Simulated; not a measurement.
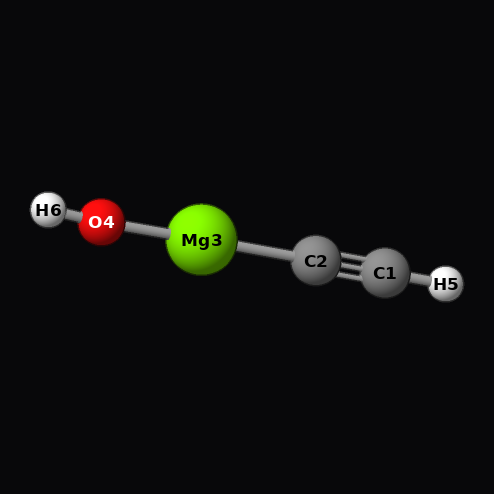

The questions are on Mulliken charges. The geometry was computed by an optimisation with PBE0-D4/def2-TZVP. No frequency run is at hand to confirm it as a minimum. Properties computed with RKS PBE0-D4/def2-TZVP.

> Which atom carries the highest charge (most positive or least negative)?

Mg3 (0.95 e).

> And the lowest?

O4 (−0.79 e).

Give the Mulliken charges atom by atom.

| atom | value (e) |
| --- | --- |
| C1 | −0.43 |
| C2 | −0.20 |
| Mg3 | 0.95 |
| O4 | −0.79 |
| H5 | 0.16 |
| H6 | 0.30 |

Mulliken values depend strongly on the basis set and can even reverse the polarity of a bond.

The PBE0-D4/def2-TZVP relaxation behind this (6 atoms in its input) needed 38 s (wall time) on 2 threads of Arm Neoverse N1. The host was shared, and the program was a development build.
